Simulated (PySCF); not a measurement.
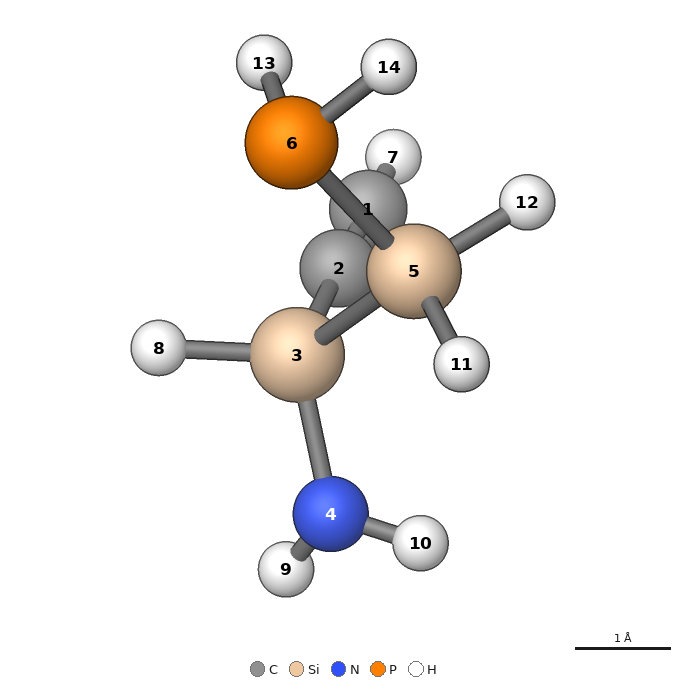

The atoms are numbered. Geometry: an image of a reaction path computed with GFN2-xTB, not a minimum.

List the bonds and their lengths.

```csv
bond,length (Å),order
C1–C2,1.203,triple
C1–H7,1.053,single
C2–Si3,1.865,single
Si3–N4,1.725,single
Si3–Si5,2.321,single
Si3–H8,1.470,single
N4–H9,1.007,single
N4–H10,1.007,single
Si5–P6,2.242,single
Si5–H11,1.472,single
Si5–H12,1.477,single
P6–H13,1.383,single
P6–H14,1.378,single
```

Cost: the PBE0/pcSseg-1 NMR shielding run behind this (14 atoms in its input) took 16 s on one thread of Arm Neoverse V2, with a peak memory of 0.76 GiB. The host was shared with other jobs.
